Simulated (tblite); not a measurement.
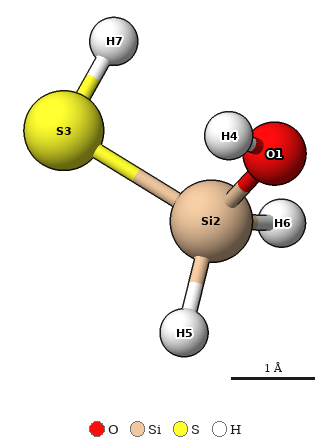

Figure 1. The input geometry (ball-and-stick view, seen at a tilt; atoms are numbered from 1 in the order of the input). Bond lengths as drawn: H–O 0.98 Å, H–S 1.33 Å, H–Si 1.46 to 1.49 Å, O–Si 1.65 Å and S–Si 2.14 Å.

**Geometry relaxation, with input and output: SiH₄SO (part 1 of 2)**

The run: geometry relaxation of SiH₄SO, SMILES O[SiH2]S. Method and program: GFN2-xTB geometry optimisation, gas phase (tblite 0.8.0).

It belongs to a series of runs on one base structure; here: H on Si replaced by SH.

**The input**
```
{"job": {"kind": "relax", "xc": "GFN2-xTB", "basis": "xTB"}, "charge": 0, "multiplicity": 1}
O     -0.838000     1.163500     0.267600
Si    -0.442700    -0.397100    -0.078300
S      1.667100    -0.396300    -0.453200
H     -0.517900     1.827000    -0.376400
H     -1.167000    -0.842600    -1.271100
H     -0.730500    -1.265300     1.095100
H      2.032400    -0.084300     0.789300
```

The first line tells a small driver script what to run in tblite; the rest is the geometry in Å.

Machine: 1 CPU thread, shared host.

Command:
```bash
OMP_NUM_THREADS=1 python <driver script> task.json out
```

**Output**
```
step      E/eV     max force
  0    -303.44789    0.954
  1    -303.47846    0.493
  2    -303.49013    0.256
  3    -303.49421    0.253
  4    -303.50432    0.344
  5    -303.51406    0.450
  6    -303.52852    0.462
  7    -303.53778    0.318
  8    -303.54348    0.207
  9    -303.54543    0.131
 10    -303.54622    0.079
 11    -303.54679    0.091
 12    -303.54750    0.105
 13    -303.54831    0.134
 14    -303.54896    0.107
 15    -303.54930    0.049
 16    -303.54954    0.060
 17    -303.54987    0.071
 18    -303.55027    0.083
 19    -303.55055    0.060
 20    -303.55066    0.029
 21    -303.55071    0.029
 22    -303.55078    0.034
 23    -303.55092    0.057
 24    -303.55111    0.064
 25    -303.55126    0.039
 26    -303.55132    0.020
 27    -303.55136    0.019
 28    -303.55141    0.033
 29    -303.55151    0.047
 30    -303.55163    0.044
 31    -303.55172    0.025
 32    -303.55176    0.016
 33    -303.55179    0.025
 34    -303.55183    0.034
 35    -303.55190    0.035
 36    -303.55196    0.024
 37    -303.55198    0.014
 38    -303.55199    0.010
```

**Trajectory as extended XYZ (Å, eV, eV/Å), 39 frames, from step=0 to step=38**
```
7
Properties=species:S:1:pos:R:3:forces:R:3 step=0 energy=-303.44789
O    -0.8380    1.1635    0.2676    0.4050  -0.1090  -0.7470
Si   -0.4427   -0.3971   -0.0783   -0.7240   0.1410   0.5030
S     1.6671   -0.3963   -0.4532    0.2950  -0.1370  -0.0250
H    -0.5179    1.8270   -0.3764   -0.3550  -0.4930   0.7350
H    -1.1670   -0.8426   -1.2711    0.3090   0.0510   0.1110
H    -0.7305   -1.2653    1.0951    0.1430   0.5620  -0.4310
H     2.0324   -0.0843    0.7893   -0.0730  -0.0140  -0.1450
7
Properties=species:S:1:pos:R:3:forces:R:3 step=1 energy=-303.47846
O    -0.8322    1.1619    0.2569    0.0170  -0.4420  -0.0720
Si   -0.4531   -0.3951   -0.0711   -0.3270   0.0520   0.1800
S     1.6713   -0.3983   -0.4536    0.0740  -0.1510  -0.0220
H    -0.5230    1.8200   -0.3659   -0.0600   0.0830   0.1530
H    -1.1626   -0.8419   -1.2695    0.2640   0.0300   0.0820
H    -0.7285   -1.2573    1.0889    0.0790   0.4330  -0.2220
H     2.0314   -0.0845    0.7872   -0.0470  -0.0040  -0.0980
7
Properties=species:S:1:pos:R:3:forces:R:3 step=2 energy=-303.49013
O    -0.8302    1.1521    0.2525   -0.1290  -0.0650   0.0900
Si   -0.4628   -0.3934   -0.0654    0.0710  -0.1440  -0.1480
S     1.6740   -0.4020   -0.4541   -0.0950  -0.1560  -0.0220
H    -0.5257    1.8198   -0.3598   -0.0290   0.1150   0.0990
H    -1.1558   -0.8410   -1.2674    0.2000  -0.0090   0.0100
H    -0.7263   -1.2459    1.0826    0.0070   0.2540   0.0290
H     2.0301   -0.0846    0.7846   -0.0250   0.0040  -0.0590
7
Properties=species:S:1:pos:R:3:forces:R:3 step=3 energy=-303.49421
O    -0.8315    1.1489    0.2521   -0.1350  -0.0130   0.0930
Si   -0.4646   -0.3954   -0.0661    0.1680  -0.0650  -0.1770
S     1.6733   -0.4057   -0.4547   -0.1050  -0.1540  -0.0240
H    -0.5272    1.8211   -0.3558   -0.0320   0.0980   0.1040
H    -1.1506   -0.8410   -1.2666    0.1480  -0.0430  -0.0680
H    -0.7255   -1.2385    1.0812   -0.0200   0.1730   0.1260
H     2.0293   -0.0846    0.7828   -0.0230   0.0050  -0.0540
7
Properties=species:S:1:pos:R:3:forces:R:3 step=4 energy=-303.50432
O    -0.8379    1.1402    0.2526   -0.1020   0.0900   0.0430
Si   -0.4644   -0.4004   -0.0721    0.2860   0.1510  -0.1170
S     1.6692   -0.4194   -0.4568   -0.0410  -0.1400  -0.0290
H    -0.5326    1.8261   -0.3417   -0.0580   0.0240   0.1430
H    -1.1334   -0.8424   -1.2676    0.0100  -0.1340  -0.2840
H    -0.7242   -1.2149    1.0818   -0.0730   0.0060   0.3020
H     2.0266   -0.0844    0.7767   -0.0230   0.0030  -0.0570
7
Properties=species:S:1:pos:R:3:forces:R:3 step=5 energy=-303.51406
O    -0.8463    1.1323    0.2538   -0.0580   0.1510   0.0000
Si   -0.4597   -0.4029   -0.0798    0.2420   0.2450  -0.0040
S     1.6645   -0.4363   -0.4595    0.0800  -0.1160  -0.0350
H    -0.5392    1.8320   -0.3245   -0.0760  -0.0180   0.1560
H    -1.1152   -0.8462   -1.2737   -0.0710  -0.1860  -0.4040
H    -0.7241   -1.1898    1.0874   -0.0960  -0.0770   0.3530
H     2.0232   -0.0842    0.7691   -0.0200   0.0000  -0.0650
7
Properties=species:S:1:pos:R:3:forces:R:3 step=6 energy=-303.52852
O    -0.8620    1.1210    0.2564    0.0130   0.1930  -0.0450
Si   -0.4490   -0.4038   -0.0921   -0.0040   0.2270   0.1440
S     1.6591   -0.4675   -0.4649    0.2840  -0.0690  -0.0390
H    -0.5518    1.8425   -0.2924   -0.0880  -0.0320   0.1340
H    -1.0847   -0.8563   -1.2915   -0.1050  -0.1940  -0.4060
H    -0.7254   -1.1472    1.1026   -0.0970  -0.1210   0.2840
H     2.0171   -0.0838    0.7547   -0.0030  -0.0050  -0.0730
7
Properties=species:S:1:pos:R:3:forces:R:3 step=7 energy=-303.53778
O    -0.8731    1.1158    0.2583    0.0370   0.1410  -0.0270
Si   -0.4426   -0.4021   -0.0985   -0.1860   0.0980   0.1420
S     1.6603   -0.4906   -0.4694    0.3150  -0.0350  -0.0310
H    -0.5618    1.8502   -0.2684   -0.0660   0.0320   0.0630
H    -1.0645   -0.8662   -1.3098   -0.0520  -0.1310  -0.2410
H    -0.7279   -1.1186    1.1172   -0.0740  -0.1030   0.1520
H     2.0129   -0.0836    0.7434    0.0260  -0.0030  -0.0590
7
Properties=species:S:1:pos:R:3:forces:R:3 step=8 energy=-303.54348
O    -0.8791    1.1154    0.2596    0.0280   0.0500   0.0130
Si   -0.4424   -0.3998   -0.1001   -0.1960  -0.0400   0.0550
S     1.6668   -0.5043   -0.4725    0.1730  -0.0140  -0.0190
H    -0.5685    1.8560   -0.2542   -0.0310   0.1120  -0.0080
H    -1.0539   -0.8743   -1.3244    0.0180  -0.0520  -0.0490
H    -0.7307   -1.1046    1.1285   -0.0490  -0.0630   0.0310
H     2.0111   -0.0835    0.7360    0.0570   0.0060  -0.0250
7
Properties=species:S:1:pos:R:3:forces:R:3 step=9 energy=-303.54543
O    -0.8796    1.1173    0.2603    0.0290   0.0100   0.0130
Si   -0.4458   -0.3994   -0.0991   -0.1090  -0.0720   0.0010
S     1.6722   -0.5070   -0.4735    0.0290  -0.0090  -0.0060
H    -0.5704    1.8593   -0.2519   -0.0240   0.1110  -0.0170
H    -1.0524   -0.8774   -1.3294    0.0450  -0.0170   0.0290
H    -0.7327   -1.1045    1.1325   -0.0390  -0.0350  -0.0160
H     2.0121   -0.0834    0.7341    0.0690   0.0130  -0.0050
7
Properties=species:S:1:pos:R:3:forces:R:3 step=10 energy=-303.54622
O    -0.8787    1.1188    0.2606    0.0380   0.0000  -0.0070
Si   -0.4490   -0.4002   -0.0983   -0.0310  -0.0440  -0.0090
S     1.6748   -0.5071   -0.4738   -0.0500  -0.0070   0.0080
H    -0.5712    1.8621   -0.2523   -0.0310   0.0730   0.0000
H    -1.0522   -0.8787   -1.3305    0.0430  -0.0120   0.0390
H    -0.7343   -1.1069    1.1335   -0.0380  -0.0230  -0.0270
H     2.0139   -0.0831    0.7338    0.0680   0.0130  -0.0040
7
Properties=species:S:1:pos:R:3:forces:R:3 step=11 energy=-303.54679
O    -0.8773    1.1197    0.2604    0.0420  -0.0020  -0.0230
Si   -0.4517   -0.4014   -0.0978    0.0310  -0.0010  -0.0020
S     1.6755   -0.5076   -0.4738   -0.0880  -0.0060   0.0230
H    -0.5725    1.8653   -0.2521   -0.0360   0.0330   0.0150
H    -1.0511   -0.8800   -1.3307    0.0300  -0.0150   0.0250
H    -0.7361   -1.1085    1.1337   -0.0390  -0.0190  -0.0260
H     2.0165   -0.0826    0.7333    0.0610   0.0100  -0.0120
7
Properties=species:S:1:pos:R:3:forces:R:3 step=12 energy=-303.54750
O    -0.8752    1.1203    0.2598    0.0350   0.0010  -0.0290
Si   -0.4543   -0.4028   -0.0975    0.0840   0.0480   0.0110
S     1.6746   -0.5094   -0.4736   -0.0980  -0.0060   0.0360
H    -0.5754    1.8704   -0.2505   -0.0370  -0.0110   0.0250
H    -1.0479   -0.8823   -1.3311    0.0100  -0.0220   0.0020
H    -0.7392   -1.1094    1.1338   -0.0420  -0.0170  -0.0200
H     2.0208   -0.0819    0.7319    0.0490   0.0060  -0.0240
7
Properties=species:S:1:pos:R:3:forces:R:3 step=13 energy=-303.54831
O    -0.8724    1.1207    0.2588    0.0140   0.0090  -0.0190
Si   -0.4562   -0.4040   -0.0971    0.1050   0.0810   0.0210
S     1.6719   -0.5126   -0.4727   -0.0690  -0.0090   0.0380
H    -0.5801    1.8769   -0.2472   -0.0290  -0.0450   0.0230
H    -1.0428   -0.8857   -1.3319   -0.0090  -0.0240  -0.0140
H    -0.7439   -1.1095    1.1338   -0.0440  -0.0140  -0.0160
H     2.0268   -0.0808    0.7292    0.0320   0.0030  -0.0320
7
Properties=species:S:1:pos:R:3:forces:R:3 step=14 energy=-303.54896
O    -0.8701    1.1209    0.2578   -0.0130   0.0120   0.0080
Si   -0.4561   -0.4039   -0.0967    0.0760   0.0730   0.0190
S     1.6684   -0.5161   -0.4714   -0.0110  -0.0150   0.0240
H    -0.5847    1.8823   -0.2436   -0.0160  -0.0500   0.0060
H    -1.0379   -0.8892   -1.3327   -0.0130  -0.0160  -0.0080
H    -0.7489   -1.1092    1.1335   -0.0420  -0.0070  -0.0190
H     2.0327   -0.0798    0.7260    0.0200   0.0030  -0.0290
7
Properties=species:S:1:pos:R:3:forces:R:3 step=15 energy=-303.54930
O    -0.8693    1.1211    0.2577   -0.0300   0.0090   0.0310
Si   -0.4548   -0.4028   -0.0963    0.0270   0.0400   0.0090
S     1.6663   -0.5183   -0.4704    0.0340  -0.0220   0.0030
H    -0.5874    1.8843   -0.2418   -0.0040  -0.0320  -0.0120
H    -1.0354   -0.8912   -1.3331   -0.0050  -0.0030   0.0110
H    -0.7523   -1.1090    1.1329   -0.0370   0.0010  -0.0250
H     2.0362   -0.0792    0.7239    0.0160   0.0070  -0.0180
7
Properties=species:S:1:pos:R:3:forces:R:3 step=16 energy=-303.54954
O    -0.8694    1.1216    0.2583   -0.0350   0.0060   0.0420
Si   -0.4533   -0.4014   -0.0959   -0.0110   0.0060   0.0000
S     1.6658   -0.5197   -0.4697    0.0540  -0.0240  -0.0120
H    -0.5888    1.8847   -0.2413    0.0010  -0.0140  -0.0220
H    -1.0344   -0.8923   -1.3330    0.0050   0.0090   0.0280
H    -0.7549   -1.1091    1.1320   -0.0310   0.0070  -0.0300
H     2.0384   -0.0788    0.7225    0.0170   0.0110  -0.0060
7
Properties=species:S:1:pos:R:3:forces:R:3 step=17 energy=-303.54987
O    -0.8702    1.1225    0.2598   -0.0310   0.0010   0.0440
Si   -0.4515   -0.3992   -0.0952   -0.0460  -0.0320  -0.0100
S     1.6662   -0.5219   -0.4689    0.0620  -0.0250  -0.0240
H    -0.5907    1.8846   -0.2412    0.0040   0.0040  -0.0280
H    -1.0332   -0.8936   -1.3321    0.0150   0.0230   0.0420
H    -0.7591   -1.1096    1.1300   -0.0220   0.0130  -0.0300
H     2.0419   -0.0779    0.7205    0.0170   0.0150   0.0060
7
Properties=species:S:1:pos:R:3:forces:R:3 step=18 energy=-303.55027
O    -0.8715    1.1239    0.2625   -0.0160  -0.0050   0.0320
Si   -0.4499   -0.3966   -0.0944   -0.0600  -0.0560  -0.0140
S     1.6677   -0.5253   -0.4682    0.0500  -0.0190  -0.0250
H    -0.5934    1.8845   -0.2415    0.0010   0.0120  -0.0250
H    -1.0314   -0.8949   -1.3302    0.0200   0.0350   0.0410
H    -0.7654   -1.1103    1.1268   -0.0110   0.0170  -0.0210
H     2.0472   -0.0764    0.7179    0.0160   0.0170   0.0120
7
Properties=species:S:1:pos:R:3:forces:R:3 step=19 energy=-303.55055
O    -0.8725    1.1250    0.2650    0.0040  -0.0100   0.0120
Si   -0.4495   -0.3952   -0.0937   -0.0380  -0.0460  -0.0080
S     1.6696   -0.5286   -0.4680    0.0220  -0.0100  -0.0120
H    -0.5959    1.8847   -0.2419   -0.0040   0.0040  -0.0150
H    -1.0295   -0.8956   -1.3282    0.0120   0.0360   0.0180
H    -0.7710   -1.1107    1.1239   -0.0060   0.0120  -0.0020
H     2.0521   -0.0748    0.7157    0.0100   0.0140   0.0070
7
Properties=species:S:1:pos:R:3:forces:R:3 step=20 energy=-303.55066
O    -0.8727    1.1252    0.2660    0.0130  -0.0110   0.0000
Si   -0.4500   -0.3954   -0.0935   -0.0070  -0.0210   0.0010
S     1.6706   -0.5300   -0.4680    0.0020  -0.0040   0.0020
H    -0.5971    1.8849   -0.2420   -0.0080  -0.0070  -0.0070
H    -1.0284   -0.8953   -1.3273    0.0010   0.0290  -0.0050
H    -0.7732   -1.1105    1.1229   -0.0060   0.0050   0.0110
H     2.0541   -0.0740    0.7149    0.0060   0.0110  -0.0010
7
Properties=species:S:1:pos:R:3:forces:R:3 step=21 energy=-303.55071
O    -0.8725    1.1249    0.2662    0.0140  -0.0100  -0.0030
Si   -0.4504   -0.3960   -0.0935    0.0100  -0.0050   0.0060
S     1.6710   -0.5306   -0.4681   -0.0070  -0.0020   0.0080
H    -0.5976    1.8849   -0.2420   -0.0090  -0.0140  -0.0040
H    -1.0279   -0.8947   -1.3273   -0.0050   0.0220  -0.0180
H    -0.7739   -1.1101    1.1230   -0.0080   0.0000   0.0170
H     2.0547   -0.0735    0.7147    0.0040   0.0090  -0.0060
7
Properties=species:S:1:pos:R:3:forces:R:3 step=22 energy=-303.55078
O    -0.8720    1.1243    0.2664    0.0140  -0.0080  -0.0040
Si   -0.4508   -0.3969   -0.0934    0.0280   0.0130   0.0110
S     1.6713   -0.5315   -0.4680   -0.0140  -0.0020   0.0140
H    -0.5985    1.8847   -0.2422   -0.0090  -0.0190  -0.0020
H    -1.0274   -0.8933   -1.3277   -0.0120   0.0140  -0.0290
H    -0.7749   -1.1096    1.1235   -0.0080  -0.0050   0.0200
H     2.0556   -0.0727    0.7142    0.0010   0.0070  -0.0100
```

Timing: the GFN2-xTB geometry optimisation behind this (7 atoms in its input) took 0.21 s on one thread of Arm Neoverse N1, with a peak memory of 0.18 GiB. The machine was shared with other jobs, which can slow a run.
